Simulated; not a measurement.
Molecular dynamics of Si₂H₃OF₃ (part 1 of 3)

Si₂H₃OF₃, computed with RKS r2SCAN/6-31G.

It belongs to a series of runs on one base structure; here: dynamics from the start. Figures and captions count atoms from 1; the log counts them from 0 in places.

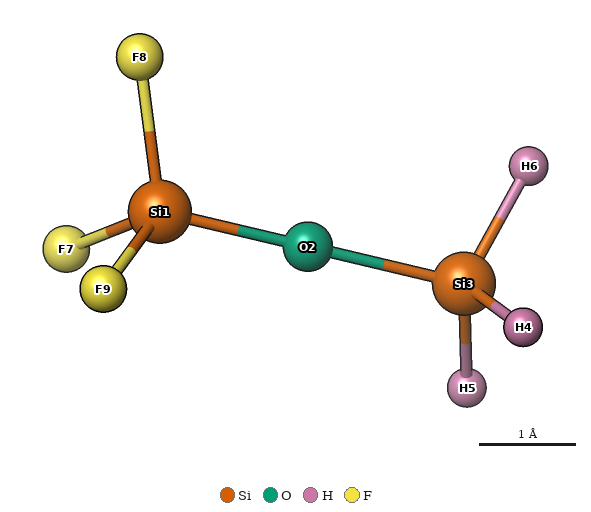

Fig. 1: The structure as given in the input (ball-and-stick view, seen at a tilt; atoms are numbered from 1 in the order of the input).

### Input
```yaml
crystal:
  periodic: [false, false, false]
  atoms:
    - { symbol: Si, position_ang: [-0.015552, -0.011426, -0.155741] }
    - { symbol: O, position_ang: [-0.719541, -0.221904, 1.289118] }
    - { symbol: Si, position_ang: [-1.4575, -0.443742, 2.814863] }
    - { symbol: H, position_ang: [-2.652918, -1.326021, 2.627863] }
    - { symbol: H, position_ang: [-0.456587, -1.087108, 3.72398] }
    - { symbol: H, position_ang: [-1.862275, 0.901596, 3.332849] }
    - { symbol: F, position_ang: [1.639084, 0.07511, -0.033783] }
    - { symbol: F, position_ang: [-0.518491, 1.389363, -0.893671] }
    - { symbol: F, position_ang: [-0.35762, -1.256567, -1.200978] }
basis:
  gaussian: { orbitals: "6-31G" }
hamiltonian:
  xc: r2scan
md:
  timestep: 0.5
  n_steps: 150
  ensemble: nve
  temperature: 400.0
  initial_velocities: maxwell_boltzmann
  seed: 574203
```

Run on 1 thread of Arm Neoverse V1, 24 GiB of memory available, shared host.

Launch command:
```bash
dft run input.yaml --threads 1 --pin off --max-ram 2048MiB --backend cpu --events-out ev --progress --plain --runs-dir out
```

### Output
```
Engine: dft, aarch64-unknown-linux-gnu
Functional definition: r2SCAN
  parameter k0 = 0.174
  parameter k1 = 0.065
  parameter a1 = 4.9479
  exchange = r2scan_x(k0 = k0, k1 = k1, a1 = a1)
  correlation = r2scan_c
898 factors; their error is unknown
mean field evaluation 1: about -25988.5715 eV, gradient 6.9e1 eV
mean field evaluation 2: about -25971.1864 eV, gradient 1.2e2 eV
mean field evaluation 4: about -25996.5672 eV, gradient 5.5e0 eV
mean field evaluation 8: about -25996.6220 eV, gradient 1.9e-2 eV
mean field evaluation 16: about -25996.5330 eV, gradient 1.4e-5 eV
mean field -25996.53300458 eV, -955.3549668355 hartree, gradient 1.4e-5 eV, S^2 0.000000; 0 other end points of the search recorded, 0 dependent functions left out
the calculation of the forces begins
reference -25996.53301706 eV, -955.3549672939 hartree; 33, 33 occupied and 35, 35 virtual orbitals, 898 factors
md step     0: t =     0.00 fs  T =   400.0 K  F+E_penalty+E_count = -25996.53300458 eV  E_kin = 0.361928 eV  conserved = -25996.17107659 eV  (25 SCF iters)
these checks for a lower state are left out or cut short: starts, cluster_reference, orbital_swaps, neighbouring_geometries, increment
898 factors; their error is unknown
mean field -25996.52944051 eV, -955.3548358584 hartree, gradient 7.3e-5 eV, S^2 0.000000; 0 other end points of the search recorded, 0 dependent functions left out
the calculation of the forces begins
reference -25996.52945299 eV, -955.3548363168 hartree; 33, 33 occupied and 35, 35 virtual orbitals, 898 factors
md step     1: t =     0.50 fs  T =   396.1 K  F+E_penalty+E_count = -25996.52944051 eV  E_kin = 0.358414 eV  conserved = -25996.17102607 eV  (25 SCF iters)
[... from here on the SCF iterations and repeated set-up lines of each step are left out, up to the last step ...]
md step     2: t =     1.00 fs  T =   384.9 K  F+E_penalty+E_count = -25996.51923414 eV  E_kin = 0.348302 eV  conserved = -25996.17093204 eV  (25 SCF iters)
md step     3: t =     1.50 fs  T =   368.0 K  F+E_penalty+E_count = -25996.50379558 eV  E_kin = 0.332982 eV  conserved = -25996.17081341 eV  (26 SCF iters)
md step     4: t =     2.00 fs  T =   347.3 K  F+E_penalty+E_count = -25996.48495320 eV  E_kin = 0.314265 eV  conserved = -25996.17068777 eV  (26 SCF iters)
md step     5: t =     2.50 fs  T =   325.0 K  F+E_penalty+E_count = -25996.46467138 eV  E_kin = 0.294102 eV  conserved = -25996.17056967 eV  (26 SCF iters)
md step     6: t =     3.00 fs  T =   303.2 K  F+E_penalty+E_count = -25996.44480916 eV  E_kin = 0.274338 eV  conserved = -25996.17047075 eV  (26 SCF iters)
md step     7: t =     3.50 fs  T =   283.5 K  F+E_penalty+E_count = -25996.42693294 eV  E_kin = 0.256534 eV  conserved = -25996.17039906 eV  (23 SCF iters)
md step     8: t =     4.00 fs  T =   267.3 K  F+E_penalty+E_count = -25996.41218744 eV  E_kin = 0.241829 eV  conserved = -25996.17035875 eV  (23 SCF iters)
md step     9: t =     4.50 fs  T =   255.2 K  F+E_penalty+E_count = -25996.40122014 eV  E_kin = 0.230869 eV  conserved = -25996.17035151 eV  (23 SCF iters)
md step    10: t =     5.00 fs  T =   247.3 K  F+E_penalty+E_count = -25996.39415023 eV  E_kin = 0.223773 eV  conserved = -25996.17037693 eV  (23 SCF iters)
md step    11: t =     5.50 fs  T =   243.3 K  F+E_penalty+E_count = -25996.39057840 eV  E_kin = 0.220147 eV  conserved = -25996.17043164 eV  (23 SCF iters)
md step    12: t =     6.00 fs  T =   242.2 K  F+E_penalty+E_count = -25996.38964033 eV  E_kin = 0.219130 eV  conserved = -25996.17051012 eV  (26 SCF iters)
md step    13: t =     6.50 fs  T =   242.6 K  F+E_penalty+E_count = -25996.39010449 eV  E_kin = 0.219501 eV  conserved = -25996.17060374 eV  (26 SCF iters)
md step    14: t =     7.00 fs  T =   242.9 K  F+E_penalty+E_count = -25996.39052134 eV  E_kin = 0.219822 eV  conserved = -25996.17069911 eV  (26 SCF iters)
md step    15: t =     7.50 fs  T =   241.7 K  F+E_penalty+E_count = -25996.38943166 eV  E_kin = 0.218651 eV  conserved = -25996.17078079 eV  (26 SCF iters)
md step    16: t =     8.00 fs  T =   237.4 K  F+E_penalty+E_count = -25996.38561792 eV  E_kin = 0.214787 eV  conserved = -25996.17083114 eV  (25 SCF iters)
md step    17: t =     8.50 fs  T =   229.4 K  F+E_penalty+E_count = -25996.37837912 eV  E_kin = 0.207545 eV  conserved = -25996.17083392 eV  (25 SCF iters)
md step    18: t =     9.00 fs  T =   217.7 K  F+E_penalty+E_count = -25996.36777545 eV  E_kin = 0.196996 eV  conserved = -25996.17077926 eV  (25 SCF iters)
md step    19: t =     9.50 fs  T =   203.5 K  F+E_penalty+E_count = -25996.35477029 eV  E_kin = 0.184102 eV  conserved = -25996.17066791 eV  (26 SCF iters)
md step    20: t =    10.00 fs  T =   188.6 K  F+E_penalty+E_count = -25996.34119624 eV  E_kin = 0.170679 eV  conserved = -25996.17051717 eV  (26 SCF iters)
md step    21: t =    10.50 fs  T =   175.9 K  F+E_penalty+E_count = -25996.32947396 eV  E_kin = 0.159115 eV  conserved = -25996.17035902 eV  (26 SCF iters)
md step    22: t =    11.00 fs  T =   167.8 K  F+E_penalty+E_count = -25996.32210362 eV  E_kin = 0.151869 eV  conserved = -25996.17023439 eV  (22 SCF iters)
md step    23: t =    11.50 fs  T =   166.7 K  F+E_penalty+E_count = -25996.32103634 eV  E_kin = 0.150856 eV  conserved = -25996.17018001 eV  (22 SCF iters)
md step    24: t =    12.00 fs  T =   173.4 K  F+E_penalty+E_count = -25996.32711615 eV  E_kin = 0.156901 eV  conserved = -25996.17021553 eV  (22 SCF iters)
md step    25: t =    12.50 fs  T =   187.3 K  F+E_penalty+E_count = -25996.33978717 eV  E_kin = 0.169453 eV  conserved = -25996.17033449 eV  (23 SCF iters)
md step    26: t =    13.00 fs  T =   206.3 K  F+E_penalty+E_count = -25996.35718585 eV  E_kin = 0.186678 eV  conserved = -25996.17050830 eV  (26 SCF iters)
md step    27: t =    13.50 fs  T =   227.5 K  F+E_penalty+E_count = -25996.37658226 eV  E_kin = 0.205887 eV  conserved = -25996.17069546 eV  (26 SCF iters)
md step    28: t =    14.00 fs  T =   247.7 K  F+E_penalty+E_count = -25996.39501568 eV  E_kin = 0.224160 eV  conserved = -25996.17085602 eV  (26 SCF iters)
md step    29: t =    14.50 fs  T =   264.1 K  F+E_penalty+E_count = -25996.40991192 eV  E_kin = 0.238949 eV  conserved = -25996.17096283 eV  (26 SCF iters)
md step    30: t =    15.00 fs  T =   274.7 K  F+E_penalty+E_count = -25996.41951909 eV  E_kin = 0.248515 eV  conserved = -25996.17100450 eV  (25 SCF iters)
md step    31: t =    15.50 fs  T =   278.6 K  F+E_penalty+E_count = -25996.42309665 eV  E_kin = 0.252111 eV  conserved = -25996.17098520 eV  (25 SCF iters)
md step    32: t =    16.00 fs  T =   276.2 K  F+E_penalty+E_count = -25996.42086737 eV  E_kin = 0.249948 eV  conserved = -25996.17091895 eV  (25 SCF iters)
md step    33: t =    16.50 fs  T =   268.5 K  F+E_penalty+E_count = -25996.41380911 eV  E_kin = 0.242985 eV  conserved = -25996.17082399 eV  (25 SCF iters)
md step    34: t =    17.00 fs  T =   257.1 K  F+E_penalty+E_count = -25996.40337865 eV  E_kin = 0.232661 eV  conserved = -25996.17071751 eV  (25 SCF iters)
md step    35: t =    17.50 fs  T =   243.8 K  F+E_penalty+E_count = -25996.39123779 eV  E_kin = 0.220624 eV  conserved = -25996.17061412 eV  (25 SCF iters)
md step    36: t =    18.00 fs  T =   230.4 K  F+E_penalty+E_count = -25996.37901560 eV  E_kin = 0.208490 eV  conserved = -25996.17052555 eV  (26 SCF iters)
md step    37: t =    18.50 fs  T =   218.5 K  F+E_penalty+E_count = -25996.36812402 eV  E_kin = 0.197665 eV  conserved = -25996.17045885 eV  (23 SCF iters)
md step    38: t =    19.00 fs  T =   209.1 K  F+E_penalty+E_count = -25996.35963315 eV  E_kin = 0.189215 eV  conserved = -25996.17041855 eV  (23 SCF iters)
md step    39: t =    19.50 fs  T =   203.1 K  F+E_penalty+E_count = -25996.35419201 eV  E_kin = 0.183785 eV  conserved = -25996.17040703 eV  (22 SCF iters)
md step    40: t =    20.00 fs  T =   200.7 K  F+E_penalty+E_count = -25996.35198685 eV  E_kin = 0.181562 eV  conserved = -25996.17042486 eV  (22 SCF iters)
md step    41: t =    20.50 fs  T =   201.4 K  F+E_penalty+E_count = -25996.35273129 eV  E_kin = 0.182260 eV  conserved = -25996.17047081 eV  (23 SCF iters)
md step    42: t =    21.00 fs  T =   204.6 K  F+E_penalty+E_count = -25996.35568805 eV  E_kin = 0.185146 eV  conserved = -25996.17054186 eV  (26 SCF iters)
md step    43: t =    21.50 fs  T =   209.0 K  F+E_penalty+E_count = -25996.35972672 eV  E_kin = 0.189095 eV  conserved = -25996.17063215 eV  (26 SCF iters)
md step    44: t =    22.00 fs  T =   213.0 K  F+E_penalty+E_count = -25996.36342701 eV  E_kin = 0.192696 eV  conserved = -25996.17073147 eV  (26 SCF iters)
md step    45: t =    22.50 fs  T =   214.9 K  F+E_penalty+E_count = -25996.36524073 eV  E_kin = 0.194414 eV  conserved = -25996.17082665 eV  (26 SCF iters)
md step    46: t =    23.00 fs  T =   213.1 K  F+E_penalty+E_count = -25996.36370885 eV  E_kin = 0.192808 eV  conserved = -25996.17090069 eV  (26 SCF iters)
md step    47: t =    23.50 fs  T =   206.4 K  F+E_penalty+E_count = -25996.35772771 eV  E_kin = 0.186791 eV  conserved = -25996.17093652 eV  (26 SCF iters)
md step    48: t =    24.00 fs  T =   194.4 K  F+E_penalty+E_count = -25996.34682615 eV  E_kin = 0.175909 eV  conserved = -25996.17091744 eV  (26 SCF iters)
md step    49: t =    24.50 fs  T =   177.5 K  F+E_penalty+E_count = -25996.33140877 eV  E_kin = 0.160574 eV  conserved = -25996.17083492 eV  (26 SCF iters)
md step    50: t =    25.00 fs  T =   157.1 K  F+E_penalty+E_count = -25996.31286977 eV  E_kin = 0.142175 eV  conserved = -25996.17069513 eV  (26 SCF iters)
md step    51: t =    25.50 fs  T =   135.9 K  F+E_penalty+E_count = -25996.29348694 eV  E_kin = 0.122968 eV  conserved = -25996.17051885 eV  (26 SCF iters)
md step    52: t =    26.00 fs  T =   116.8 K  F+E_penalty+E_count = -25996.27606743 eV  E_kin = 0.105723 eV  conserved = -25996.17034432 eV  (26 SCF iters)
md step    53: t =    26.50 fs  T =   103.0 K  F+E_penalty+E_count = -25996.26336681 eV  E_kin = 0.093153 eV  conserved = -25996.17021374 eV  (22 SCF iters)
md step    54: t =    27.00 fs  T =    96.5 K  F+E_penalty+E_count = -25996.25743466 eV  E_kin = 0.087273 eV  conserved = -25996.17016200 eV  (22 SCF iters)
md step    55: t =    27.50 fs  T =    98.2 K  F+E_penalty+E_count = -25996.25908191 eV  E_kin = 0.088879 eV  conserved = -25996.17020323 eV  (22 SCF iters)
md step    56: t =    28.00 fs  T =   107.6 K  F+E_penalty+E_count = -25996.26766595 eV  E_kin = 0.097341 eV  conserved = -25996.17032512 eV  (22 SCF iters)
md step    57: t =    28.50 fs  T =   122.4 K  F+E_penalty+E_count = -25996.28127555 eV  E_kin = 0.110781 eV  conserved = -25996.17049416 eV  (23 SCF iters)
md step    58: t =    29.00 fs  T =   139.9 K  F+E_penalty+E_count = -25996.29724165 eV  E_kin = 0.126574 eV  conserved = -25996.17066799 eV  (26 SCF iters)
md step    59: t =    29.50 fs  T =   156.9 K  F+E_penalty+E_count = -25996.31278874 eV  E_kin = 0.141980 eV  conserved = -25996.17080885 eV  (26 SCF iters)
md step    60: t =    30.00 fs  T =   171.0 K  F+E_penalty+E_count = -25996.32562085 eV  E_kin = 0.154727 eV  conserved = -25996.17089342 eV  (26 SCF iters)
md step    61: t =    30.50 fs  T =   180.6 K  F+E_penalty+E_count = -25996.33429824 eV  E_kin = 0.163382 eV  conserved = -25996.17091577 eV  (26 SCF iters)
md step    62: t =    31.00 fs  T =   185.1 K  F+E_penalty+E_count = -25996.33835639 eV  E_kin = 0.167474 eV  conserved = -25996.17088269 eV  (26 SCF iters)
md step    63: t =    31.50 fs  T =   185.0 K  F+E_penalty+E_count = -25996.33821341 eV  E_kin = 0.167404 eV  conserved = -25996.17080928 eV  (26 SCF iters)
md step    64: t =    32.00 fs  T =   181.5 K  F+E_penalty+E_count = -25996.33494504 eV  E_kin = 0.164231 eV  conserved = -25996.17071356 eV  (26 SCF iters)
md step    65: t =    32.50 fs  T =   176.2 K  F+E_penalty+E_count = -25996.33000756 eV  E_kin = 0.159395 eV  conserved = -25996.17061277 eV  (26 SCF iters)
md step    66: t =    33.00 fs  T =   170.7 K  F+E_penalty+E_count = -25996.32496780 eV  E_kin = 0.154448 eV  conserved = -25996.17051987 eV  (23 SCF iters)
md step    67: t =    33.50 fs  T =   166.7 K  F+E_penalty+E_count = -25996.32128099 eV  E_kin = 0.150835 eV  conserved = -25996.17044570 eV  (23 SCF iters)
md step    68: t =    34.00 fs  T =   165.5 K  F+E_penalty+E_count = -25996.32011916 eV  E_kin = 0.149722 eV  conserved = -25996.17039745 eV  (22 SCF iters)
md step    69: t =    34.50 fs  T =   167.9 K  F+E_penalty+E_count = -25996.32225420 eV  E_kin = 0.151875 eV  conserved = -25996.17037887 eV  (22 SCF iters)
md step    70: t =    35.00 fs  T =   174.2 K  F+E_penalty+E_count = -25996.32798824 eV  E_kin = 0.157596 eV  conserved = -25996.17039174 eV  (22 SCF iters)
md step    71: t =    35.50 fs  T =   184.2 K  F+E_penalty+E_count = -25996.33712271 eV  E_kin = 0.166686 eV  conserved = -25996.17043673 eV  (22 SCF iters)
md step    72: t =    36.00 fs  T =   197.2 K  F+E_penalty+E_count = -25996.34895996 eV  E_kin = 0.178450 eV  conserved = -25996.17050957 eV  (22 SCF iters)
md step    73: t =    36.50 fs  T =   211.9 K  F+E_penalty+E_count = -25996.36235317 eV  E_kin = 0.191747 eV  conserved = -25996.17060609 eV  (26 SCF iters)
md step    74: t =    37.00 fs  T =   226.6 K  F+E_penalty+E_count = -25996.37579284 eV  E_kin = 0.205076 eV  conserved = -25996.17071696 eV  (26 SCF iters)
md step    75: t =    37.50 fs  T =   239.5 K  F+E_penalty+E_count = -25996.38755613 eV  E_kin = 0.216727 eV  conserved = -25996.17082931 eV  (26 SCF iters)
md step    76: t =    38.00 fs  T =   248.7 K  F+E_penalty+E_count = -25996.39591651 eV  E_kin = 0.224989 eV  conserved = -25996.17092745 eV  (26 SCF iters)
md step    77: t =    38.50 fs  T =   252.4 K  F+E_penalty+E_count = -25996.39940612 eV  E_kin = 0.228414 eV  conserved = -25996.17099194 eV  (26 SCF iters)
md step    78: t =    39.00 fs  T =   249.9 K  F+E_penalty+E_count = -25996.39711439 eV  E_kin = 0.226110 eV  conserved = -25996.17100416 eV  (26 SCF iters)
md step    79: t =    39.50 fs  T =   241.0 K  F+E_penalty+E_count = -25996.38896988 eV  E_kin = 0.218019 eV  conserved = -25996.17095124 eV  (26 SCF iters)
md step    80: t =    40.00 fs  T =   226.7 K  F+E_penalty+E_count = -25996.37592320 eV  E_kin = 0.205090 eV  conserved = -25996.17083284 eV  (26 SCF iters)
md step    81: t =    40.50 fs  T =   209.2 K  F+E_penalty+E_count = -25996.35993464 eV  E_kin = 0.189269 eV  conserved = -25996.17066545 eV  (26 SCF iters)
md step    82: t =    41.00 fs  T =   191.4 K  F+E_penalty+E_count = -25996.34370289 eV  E_kin = 0.173221 eV  conserved = -25996.17048173 eV  (26 SCF iters)
md step    83: t =    41.50 fs  T =   176.6 K  F+E_penalty+E_count = -25996.33014345 eV  E_kin = 0.159818 eV  conserved = -25996.17032509 eV  (26 SCF iters)
md step    84: t =    42.00 fs  T =   167.4 K  F+E_penalty+E_count = -25996.32172069 eV  E_kin = 0.151485 eV  conserved = -25996.17023567 eV  (23 SCF iters)
md step    85: t =    42.50 fs  T =   165.3 K  F+E_penalty+E_count = -25996.31983402 eV  E_kin = 0.149598 eV  conserved = -25996.17023628 eV  (27 SCF iters)
md step    86: t =    43.00 fs  T =   170.4 K  F+E_penalty+E_count = -25996.32447208 eV  E_kin = 0.154149 eV  conserved = -25996.17032338 eV  (23 SCF iters)
md step    87: t =    43.50 fs  T =   181.0 K  F+E_penalty+E_count = -25996.33426591 eV  E_kin = 0.163797 eV  conserved = -25996.17046861 eV  (26 SCF iters)
md step    88: t =    44.00 fs  T =   194.8 K  F+E_penalty+E_count = -25996.34691698 eV  E_kin = 0.176285 eV  conserved = -25996.17063155 eV  (26 SCF iters)
md step    89: t =    44.50 fs  T =   208.9 K  F+E_penalty+E_count = -25996.35982734 eV  E_kin = 0.189056 eV  conserved = -25996.17077132 eV  (26 SCF iters)
```

Time and hardware: the r2SCAN/6-31G dynamics run behind this (9 atoms in its input) took 13 min of wall time on one thread of Arm Neoverse V1. The machine was shared, and the program was a development build.
